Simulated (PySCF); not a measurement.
**C4H10Cl2O2Ti: excited-state calculation**

System: C4H10Cl2O2Ti (Ti(OEt)2Cl2).
Method: TDDFT wB97X-D/def2-SVPD, vertical, gas phase, core orbitals frozen in the response (PySCF 2.14.0).

The geometry comes from this level: PBE0-D3(BJ)/def2-SVP. It belongs to a series of runs on one base structure; here: two ligands: Cl to OEt.

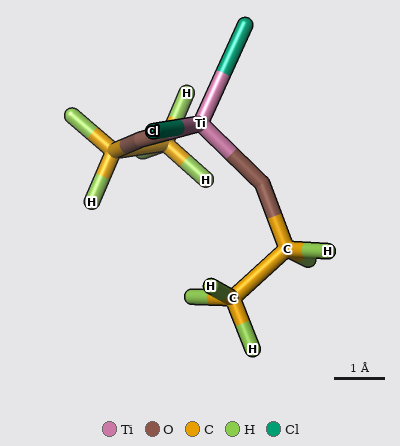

The input geometry (stick view, seen at an oblique angle). Sticks mark near contacts. Bond lengths as drawn: Cl–Ti 2.21 Å, C–C 1.51 Å, C–H 1.10 Å, C–O 1.40 Å and O–Ti 1.73 Å.

Key numbers:

| quantity | value |
| --- | --- |
| outcome | converged |
| total energy | −2078.312519 hartree |
| HOMO | −10.36 eV |
| LUMO | −0.49 eV |
| dipole moment | 5.04 D |
| mean polarisability | 124.97 a.u. |
| lowest singlet excitation | 4.91 eV |
| hardware | 2 CPU threads, shared host |
| wall time | 3.3 min (CPU time 6.9 min) |
| peak memory | 2 GiB |

Input:
```
{"job": {"kind": "uv", "xc": "wB97X-D", "basis": "def2-SVPD", "ip": false, "nstates": 15}, "charge": 0, "multiplicity": 1}
Ti    -1.428574     0.184858    -1.009800
O     -1.355808     0.716155     0.638824
C     -1.116534     0.563033     2.007552
C     -0.876852    -0.888903     2.362085
H     -0.250289     1.189963     2.282747
H     -1.992560     0.958061     2.550592
H     -0.721823    -1.003621     3.445194
H     -1.740510    -1.502017     2.063810
H      0.012938    -1.275223     1.841417
O      0.094449    -0.495405    -1.479878
C      1.468431    -0.595254    -1.711540
C      2.160539     0.727981    -1.466934
H      1.875989    -1.386070    -1.057294
H      1.614920    -0.926330    -2.754451
H      3.237067     0.645973    -1.678644
H      1.733510     1.506616    -2.116591
H      2.034923     1.045159    -0.420558
Cl    -1.841014     1.921141    -2.313710
Cl    -2.971572    -1.392665    -1.098212
```

The first line tells a small driver script what to run in PySCF; the rest is the geometry in Å.

Launch command:
```bash
OMP_NUM_THREADS=2 python <driver script> task.json out
```

The program's output:
```
coarse grid: 75888 points
cycle   1  E = -2077.9437312306  dE =  8.264e-01  |g| = 1.258e+00  |ddm| = 5.902e+00
cycle   2  E = -2073.3209034798  dE =  4.623e+00  |g| = 5.765e+00  |ddm| = 6.956e+00
cycle   3  E = -2078.2527556707  dE = -4.932e+00  |g| = 5.857e-01  |ddm| = 5.122e+00
cycle   4  E = -2078.3028435589  dE = -5.009e-02  |g| = 2.091e-01  |ddm| = 6.638e-01
cycle   5  E = -2078.3127447542  dE = -9.901e-03  |g| = 4.264e-02  |ddm| = 4.806e-01
cycle   6  E = -2078.3131491766  dE = -4.044e-04  |g| = 1.223e-02  |ddm| = 7.916e-02
cycle   7  E = -2078.3131917771  dE = -4.260e-05  |g| = 2.876e-03  |ddm| = 2.989e-02
cycle   8  E = -2078.3131948171  dE = -3.040e-06  |g| = 9.319e-04  |ddm| = 7.643e-03
final grid: 157720 points
cycle   9  E = -2078.3125180006  dE = -1.804e-06  |g| = 1.987e-03  |ddm| = 1.858e-02
cycle  10  E = -2078.3125160368  dE =  1.964e-06  |g| = 3.635e-03  |ddm| = 8.366e-03
cycle  11  E = -2078.3125188781  dE = -2.841e-06  |g| = 4.372e-04  |ddm| = 7.338e-03
cycle  12  E = -2078.3125189193  dE = -4.120e-08  |g| = 1.394e-04  |ddm| = 7.956e-04
cycle  13  E = -2078.3125189245  dE = -5.175e-09  |g| = 6.222e-05  |ddm| = 2.030e-04
cycle  14  E = -2078.3125189263  dE = -1.812e-09  |g| = 2.166e-05  |ddm| = 1.908e-04
cycle  15  E = -2078.3125189265  dE = -1.814e-10  |g| = 1.005e-05  |ddm| = 5.284e-05
```

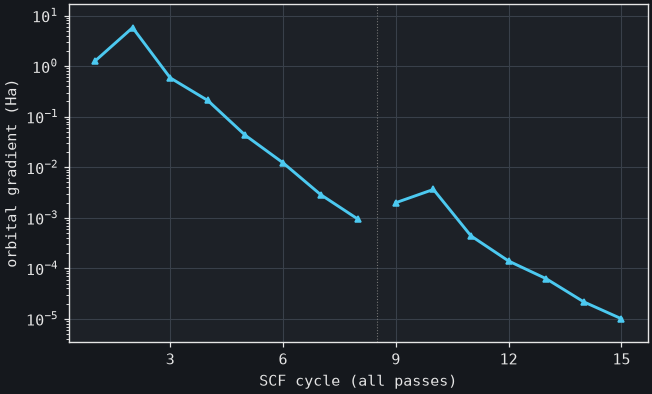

Convergence of the self-consistent field: orbital gradient against the SCF cycle. The dotted line marks the change from a coarse to the final integration grid. The first 8 cycles use a coarse grid, the final grid takes over at cycle 9, and the field converges after 15 cycles in all.

```
converged SCF energy = -2078.3125189265

Static polarisability (au): isotropic 124.968, principal 113.284 128.332 133.288

Singlet excitations
state   eV       nm        f      main configurations
  1   4.9052    252.8   0.00123   H->L 0.47, H->L+1 0.44
  2   4.9586    250.0   0.00012   H-1->L 0.93
  3   5.0349    246.2   0.00322   H-2->L 0.40, H-2->L+1 0.28, H->L 0.15
  4   5.1980    238.5   0.02473   H->L+1 0.33, H->L 0.29, H-2->L 0.14
  5   5.2738    235.1   0.02144   H-1->L+1 0.70, H-2->L 0.08
  6   5.2852    234.6   0.02836   H-2->L+1 0.45, H-2->L 0.26, H-1->L+1 0.10
  7   5.4118    229.1   0.00507   H->L+2 0.52, H-2->L+2 0.26
  8   5.5488    223.4   0.00154   H-1->L+2 0.75
  9   5.6050    221.2   0.00773   H-2->L+2 0.58, H->L+2 0.23, H-3->L 0.09
 10   5.7365    216.1   0.00265   H-4->L 0.63, H-4->L+1 0.15
 11   5.8128    213.3   0.00001   H-3->L+1 0.82
 12   5.8611    211.5   0.01525   H-3->L 0.44, H-1->L+3 0.21
 13   5.9073    209.9   0.00368   H-5->L 0.50, H->L+3 0.17
 14   5.9551    208.2   0.00469   H-5->L+1 0.25, H->L+3 0.23, H-4->L+1 0.16
 15   5.9767    207.4   0.01993   H-1->L+3 0.43, H-3->L 0.18, H-7->L 0.11

Triplet excitations (Tamm-Dancoff, eV): 4.7292 4.7802 4.8111 4.8361
```

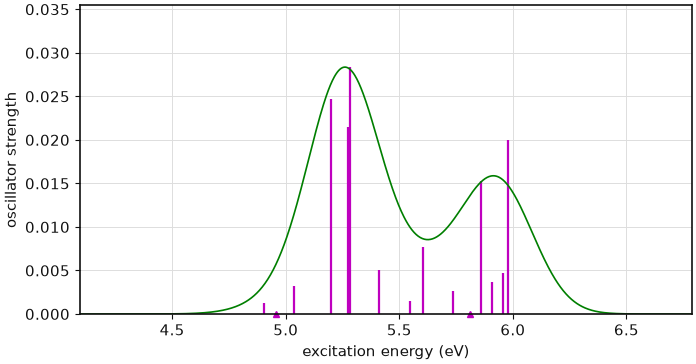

Computed excitations as sticks (degenerate states added up, dark ones marked on the axis), with a Gaussian envelope of 0.35 eV full width at half maximum, scaled to the tallest. Of the 15 states the lowest lies at 4.91 eV (f = 0.001); the strongest line is at 5.29 eV, or 235 nm (f = 0.028).

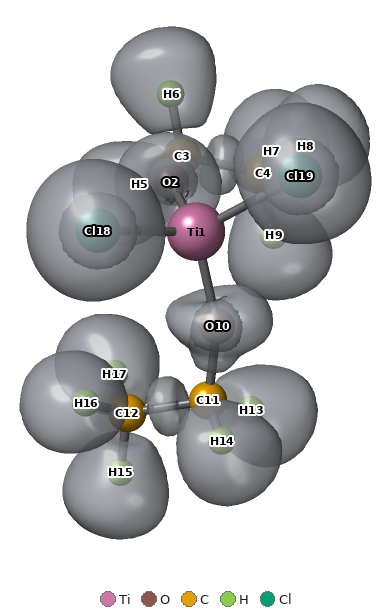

Isosurface of the electron localisation function at 0.75 (grey), seen at an oblique angle. Only the valence region is drawn (cores and ρ < 0.01 e/Å³ removed). Values along some short contacts: C–O (1.40 Å): the ELF peaks at about 0.90 between the atoms (a polar covalent bond). C–C (1.51 Å): the ELF peaks at about 0.95 between the atoms, which marks a shared electron pair.

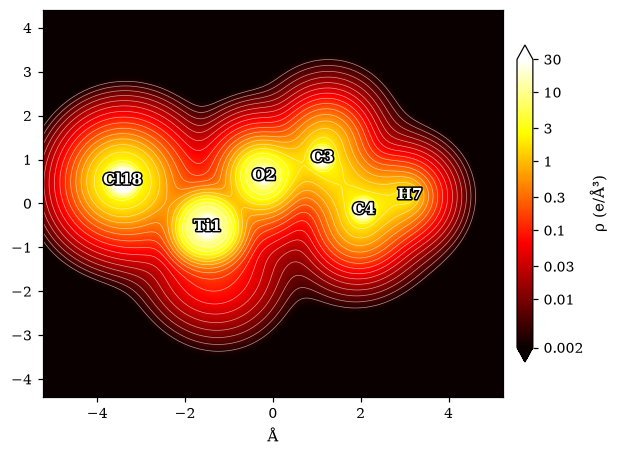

Total electron density on the plane of atoms O2, Ti1 and Cl18. Atoms in the plane: Ti, O, C, H and Cl. C–O (1.40 Å): ρ is about 2.1 e/Å³ halfway, with its minimum of 1.7 e/Å³ about 0.5 Å from C. Ti–Cl (2.21 Å): ρ is about 0.64 e/Å³ halfway. C–H (1.10 Å): ρ at the midpoint is about 1.9 e/Å³.

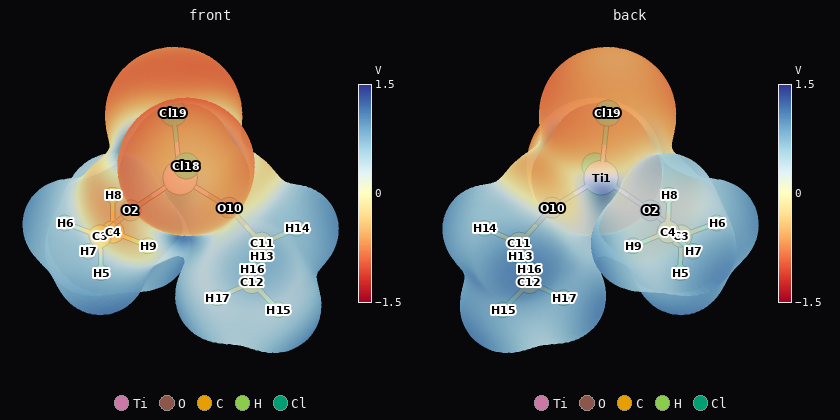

The electrostatic potential painted on the density surface at 0.002 e/bohr³, seen at a tilt and from behind; the colour scale runs from red (negative) to blue (positive). Its dipole moment is 5.04 D.

Hardware used: 2 threads of Intel Xeon Platinum 8259CL. The machine was shared with other jobs.
